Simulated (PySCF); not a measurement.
**triplet HOI at 6 levels**

Aim: a comparison of 6 runs (U-r2SCAN/def2-TZVPP, UBLYP/def2-TZVPP, UPBE/def2-TZVPP, USVWN5/def2-TZVPP, UTPSS/def2-TZVPP, UCCSD(T)/def2-TZVPP) of triplet HOI. Input form: a Python script.

The results are computed with PySCF 2.14.0.

3 further runs of the same task are left out: 3 set aside as unsound or not needed.

### Step 1. The system as given

The species is HOI (3 atoms), meant as a triplet with charge 0. SMILES of the parent species: `OI`. The coordinates come from a GFN2-xTB relaxation. That shape belongs to the parent species and isn't relaxed for this state.

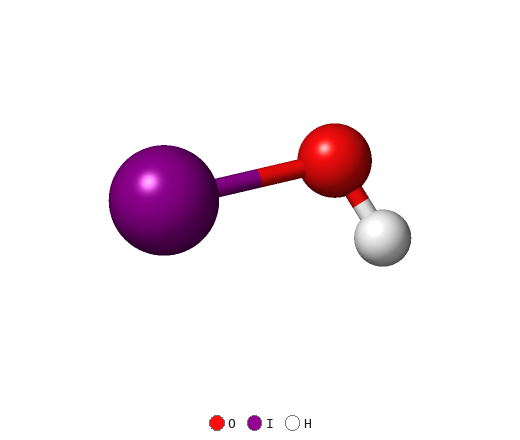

Viewed from a chosen angle; oxygen red, iodine purple, hydrogen white.

### Step 2. A single-point energy at U-r2SCAN/def2-TZVPP (core potential) (run 1)

The input, job.py:

```python
from pyscf import gto, dft

mol = gto.M(
    atom='''
O     -0.698008    -0.861129    -0.469484
I      2.363216     0.235554     1.319728
H     -1.665208     0.625575    -0.850244
''',
    basis='def2-tzvpp',
    spin=2,
    verbose=3,
    max_memory=1860,
    charge=0,
    unit='bohr',
    ecp={'I': 'def2-svp'},
)

mf = dft.UKS(mol, xc='r2scan')
mf.conv_tol = 1e-10
mf.grids.level = 5
mf.kernel()
if not mf.converged:
    mf = mf.newton().run(mf.mo_coeff, mf.mo_occ)

e_final = mf.e_tot
print('E(%s) = %.9f' % ('R2SCAN', e_final))
```

Launch:

```sh
$ OMP_NUM_THREADS=1 python job.py
```

What it wrote:

```text
WARN: HOMO -0.761046844625646 >= LUMO -0.799644017984736

WARN: HOMO -0.169123615126885 >= LUMO -0.229762580962402

WARN: HOMO -0.141063376738426 >= LUMO -0.190656345621541

WARN: HOMO -0.161847822192343 >= LUMO -0.209828812067563

WARN: HOMO -0.156569873402599 >= LUMO -0.205124795506521

WARN: HOMO -0.155866982383056 >= LUMO -0.204337532267267

WARN: HOMO -0.15630527973946 >= LUMO -0.204387491708207

WARN: HOMO -0.156302018716378 >= LUMO -0.204284142833252

WARN: HOMO -0.156249927965305 >= LUMO -0.20420775506177

WARN: HOMO -0.156258133398332 >= LUMO -0.204217160358702

WARN: HOMO -0.156262525551387 >= LUMO -0.204221495848042

WARN: HOMO -0.156260257009059 >= LUMO -0.204218804347267

WARN: HOMO -0.156260656890133 >= LUMO -0.204219056598919

converged SCF energy = -373.532762306951  <S^2> = 2.0077086  2S+1 = 3.0051347
E(R2SCAN) = -373.532762307
```

Run time: 45 s. Hardware: 1 thread of Arm Neoverse V2, shared host; peak memory 0.5 GiB.

### Step 3. The energy at UBLYP/def2-TZVPP (core potential) (run 2)

The input, job.py:

```python
from pyscf import gto, dft

mol = gto.M(
    atom='''
O       -0.369370      -0.455690      -0.248440
I        1.250560       0.124650       0.698370
H       -0.881190       0.331040      -0.449930
''',
    max_memory=1860,
    ecp={'I': 'def2-svp'},
    charge=0,
    verbose=3,
    spin=2,
    basis='def2-tzvpp',
)

mf = dft.UKS(mol)
mf.xc = 'blyp'
mf.conv_tol = 1e-10
mf.grids.level = 5
mf.kernel()
if not mf.converged:
    mf = mf.newton().run(mf.mo_coeff, mf.mo_occ)

e_final = mf.e_tot
print('E(%s) = %.9f' % ('BLYP', e_final))
```

Launch:

```sh
$ OMP_NUM_THREADS=1 python job.py
```

What it wrote:

```text
WARN: HOMO -0.750712929824672 >= LUMO -0.781992747116856

WARN: HOMO -0.0757182107143102 >= LUMO -0.0811407423610326

WARN: HOMO -0.171235775570459 >= LUMO -0.232524737688749

WARN: HOMO -0.131163392103048 >= LUMO -0.196629049108592

WARN: HOMO -0.149927895682744 >= LUMO -0.219286509013397

WARN: HOMO -0.139313220677209 >= LUMO -0.208436347770601

WARN: HOMO -0.139298939959492 >= LUMO -0.208640612742514

WARN: HOMO -0.140124003452279 >= LUMO -0.209507523002266

WARN: HOMO -0.139991640796897 >= LUMO -0.209297830057334

WARN: HOMO -0.139948149858803 >= LUMO -0.209239480374737

WARN: HOMO -0.139984138156617 >= LUMO -0.209276939445264

WARN: HOMO -0.139984511871994 >= LUMO -0.209278861957255

WARN: HOMO -0.139984391754801 >= LUMO -0.209278092629845

WARN: HOMO -0.139984382356872 >= LUMO -0.209278154676177

WARN: HOMO -0.139984423285298 >= LUMO -0.209278135006588

converged SCF energy = -373.394745163433  <S^2> = 2.0029738  2S+1 = 3.0019819
E(BLYP) = -373.394745163
```

Run time: 27 s. Hardware: 1 thread of Arm Neoverse V2, shared host; peak memory 0.47 GiB.

### Step 4. The energy at UPBE/def2-TZVPP (core potential) (run 3)

The input, input.py:

```python
from pyscf import gto, dft

molecule = gto.M(
    atom=[
    ('O', (-0.369370, -0.455690, -0.248440)),
    ('I', (1.250560, 0.124650, 0.698370)),
    ('H', (-0.881190, 0.331040, -0.449930)),
],
    spin=2,
    verbose=3,
    ecp={'I': 'def2-svp'},
    max_memory=1860,
    basis='def2-tzvpp',
)

mf = dft.UKS(molecule, xc='pbe')
mf.conv_tol = 1e-10
mf.grids.level = 5
mf.kernel()
if not mf.converged:
    mf = mf.newton().run(mf.mo_coeff, mf.mo_occ)

energy = mf.e_tot
print('Final energy', energy)
```

Launch:

```sh
$ OMP_NUM_THREADS=1 python input.py
```

What it wrote:

```text
WARN: HOMO -0.753812182442637 >= LUMO -0.785152540549866

WARN: HOMO -0.0764871514431036 >= LUMO -0.0768621865012733

WARN: HOMO -0.175801682127503 >= LUMO -0.234595469349313

WARN: HOMO -0.137973124777169 >= LUMO -0.198478226202598

WARN: HOMO -0.155867899481809 >= LUMO -0.220027215471486

WARN: HOMO -0.145532003010587 >= LUMO -0.210282271004996

WARN: HOMO -0.145298941597382 >= LUMO -0.210237462033326

WARN: HOMO -0.146114433108224 >= LUMO -0.211009675761243

WARN: HOMO -0.146044084067412 >= LUMO -0.210866934600862

WARN: HOMO -0.145980191863792 >= LUMO -0.210786621361326

WARN: HOMO -0.146008373805 >= LUMO -0.210820014414384

WARN: HOMO -0.146012056041606 >= LUMO -0.210825387329322

WARN: HOMO -0.146010906011618 >= LUMO -0.210823928936811

WARN: HOMO -0.14601103322768 >= LUMO -0.210823978102699

WARN: HOMO -0.14601101602377 >= LUMO -0.210823943584192

converged SCF energy = -373.368157607195  <S^2> = 2.0030682  2S+1 = 3.0020448
Final energy -373.3681576071948
```

Wall time 31 s (1 thread of Arm Neoverse V2, shared host); peak memory 0.47 GiB.

Runs 4 to 5 aren't shown in full; the table further down has their settings and results.

### Step 5. A single-point energy at UCCSD(T)/def2-TZVPP (core potential) (run 6)

The input, input.py:

```python
from pyscf import gto, scf, cc

system = gto.Mole()
system.atom = [
    ('O', (-0.369370, -0.455690, -0.248440)),
    ('I', (1.250560, 0.124650, 0.698370)),
    ('H', (-0.881190, 0.331040, -0.449930)),
]
system.charge = 0
system.max_memory = 1860
system.spin = 2
system.ecp = {'I': 'def2-svp'}
system.basis = 'def2-tzvpp'
system.verbose = 3
system.build()

mf = scf.UHF(system)
mf.conv_tol = 1e-10
mf.kernel()
if not mf.converged:
    mf = mf.newton().run(mf.mo_coeff, mf.mo_occ)

mycc = cc.CCSD(mf, frozen=5)
mycc.kernel()
e_t = mycc.ccsd_t()
energy = mycc.e_tot + e_t
print('E(%s) = %.9f' % ('CCSD(T)', energy))
```

Launch:

```sh
$ OMP_NUM_THREADS=1 python input.py
```

What it wrote:

```text
WARN: HOMO -0.714325154965817 >= LUMO -0.837595198170014

converged SCF energy = -372.017008539249  <S^2> = 2.029212  2S+1 = 3.0194118
E(UCCSD) = -372.7256125243356  E_corr = -0.7086039850866301
UCCSD(T) correction = -0.0196439881603576
E(CCSD(T)) = -372.745256512
```

It took 6.4 min on 1 thread of Arm Neoverse V2, shared host; peak memory 2.8 GiB.

### Step 6. All runs side by side

```csv
run,level,integration grid,frozen core orbitals,energy (Eh),dipole moment (D) of the reference,HOMO energy (eV),⟨S²⟩,wall time
1,U-r2SCAN/def2-TZVPP (core potential),5,–,-373.532762,1.32,-4.25,2.008,45 s
2,UBLYP/def2-TZVPP (core potential),5,–,-373.394745,1.26,-3.81,2.003,27 s
3,UPBE/def2-TZVPP (core potential),5,–,-373.368158,1.27,-3.97,2.003,31 s
4,USVWN5/def2-TZVPP (core potential),5,–,-372.506250,1.31,-4.08,2.002,16 s
5,UTPSS/def2-TZVPP (core potential),5,–,-373.352163,1.29,-4.02,2.004,54 s
6,UCCSD(T)/def2-TZVPP (core potential),–,5,-372.745257,1.58,-7.97,2.029,6.4 min
```

### Step 7. Outcome

```
                                                         quantity          value
                                              run 6: total energy  -372.74526 Eh
                      run 6: dipole moment (Hartree–Fock density)         1.58 D
run 6: HOMO energy (Hartree–Fock orbitals) (highest over α and β)       -7.97 eV
 run 6: LUMO energy (Hartree–Fock orbitals) (lowest over α and β)       -1.07 eV
               run 6: correlation energy (5 core orbitals frozen)     -728.2 mEh
                                            run 6: (T) correction     -19.64 mEh
                         run 6: ⟨S²⟩ of the reference determinant          2.029
                                             run 6: T1 diagnostic          0.025
```

In words: Over runs 1, 2, 3, 4, 5 the dipole moment (its size) runs from 1.26 D (UBLYP/def2-TZVPP) to 1.32 D (U-r2SCAN/def2-TZVPP). Totals of different functionals can't be ranked against each other. All runs together took 9.3 min, the longest 6.4 min.
